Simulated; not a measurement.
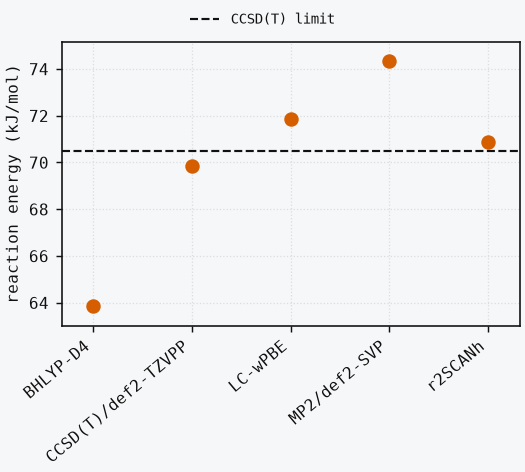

Electronic reaction energy of SiH₃SeOF (O[SiH](F)[SeH]) + H₂Se ([SeH2]) → H₂Se₂ ([SeH][SeH]) + SiH₃OF (O[SiH2]F) (SMILES in brackets) at several levels (functionals in def2-TZVPP unless a basis is named), isolated molecules at PBE0-D4 triple-zeta geometries, minima by their frequencies, no zero-point or thermal terms. The line is frozen-core CCSD(T) at the basis limit (MP2 extrapolated from triple and quadruple zeta, plus CCSD(T) less MP2 in a smaller set). No dispersion term is added to LC-wPBE and r2SCANh. The distance of CCSD(T)/def2-TZVPP and MP2/def2-SVP to the limit includes basis error.

Question: What do zero-point energy and temperature add?

Answer: Zero-point change 4.5 kJ/mol; at 298.15 K and 1 bar the CCSD(T) limit plus thermal terms gives an enthalpy of reaction of 72.5 and a free energy of 71.4 kJ/mol (harmonic PBE0-D4 modes, ideal gas).

Question: Which level comes closest to the line (CCSD(T) limit), and which misses most?

Answer: Closest r2SCANh (70.9 kJ/mol), against 70.5 kJ/mol; farthest BHLYP-D4 (63.9 kJ/mol).

Note: no scalar relativity up to krypton; outer-core shells are correlated without core-valence functions, which makes the correlated values less sure.
